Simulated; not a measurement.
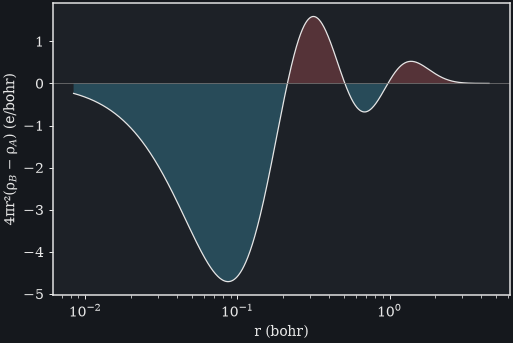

Two nuclei with the same 3 electrons, [He] 2s1 (high spin), were computed: C³⁺; F⁶⁺. All numbers are computed, not measured: non-relativistic Kohn-Sham, exchange-only LDA, spin-polarised, spherical densities, point nucleus (the in-house radial solver).

The plot shows the radial density of run B less that of run A; on the logarithmic r axis, areas aren't charges.

Question: Assign A and B and describe the change of the density.

Answer: A is F⁶⁺; B is C³⁺. B holds 0.77 electrons more than A where the difference is positive (most at r = 0.32 bohr) and 0.77 electrons fewer where it is negative (most at r = 0.087 bohr), with no net change. The larger nuclear charge draws every shell in.

Cost: two timed runs behind this needed 0.48 s of wall time each, on one thread (processor not recorded).
